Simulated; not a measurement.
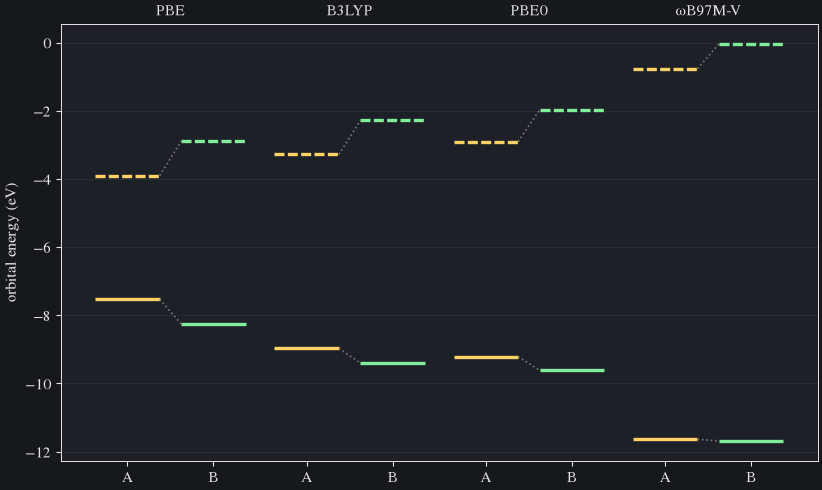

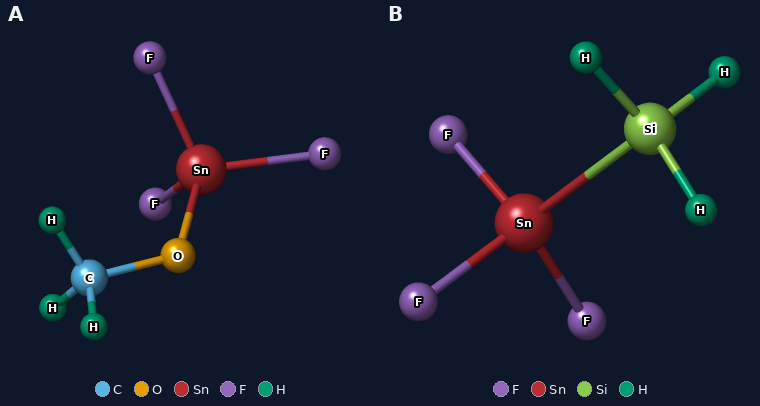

One change: A, CH₃F₃OSn (SMILES C[O][Sn]([F])([F])[F]), becomes B, SnSiH₃F₃ (SMILES [F][Sn]([F])([F])[SiH3]). CH₃O (bound through O) on Sn is replaced by SiH₃. HOMO (solid) and LUMO (dashed) computed in def2-TZVPP at PBE0-D4/def2-TZVP geometries, both minima by their frequencies, gas phase.

> What does the change do to HOMO and LUMO?

PBE: the HOMO falls by 0.72 eV, the LUMO rises by 1.00 eV, and the separation goes from 3.63 to 5.35 eV. B3LYP: the HOMO falls by 0.43 eV, the LUMO rises by 1.00 eV, and the separation goes from 5.69 to 7.12 eV. PBE0: the HOMO falls by 0.41 eV, the LUMO rises by 0.93 eV, and the separation goes from 6.31 to 7.64 eV. ωB97M-V: the HOMO falls by 0.05 eV, the LUMO rises by 0.73 eV, and the separation goes from 10.87 to 11.65 eV.

> Do the functionals agree on the effect?

They agree on the direction for both levels; the HOMO shift lies between −0.72 and −0.05 eV and the LUMO shift between 0.73 and 1.00 eV, while the separations themselves differ by up to 7.2 eV between functionals.

Known limits of this run: core potentials past krypton; spin-orbit coupling is left out, and with Sn it can shift these values.
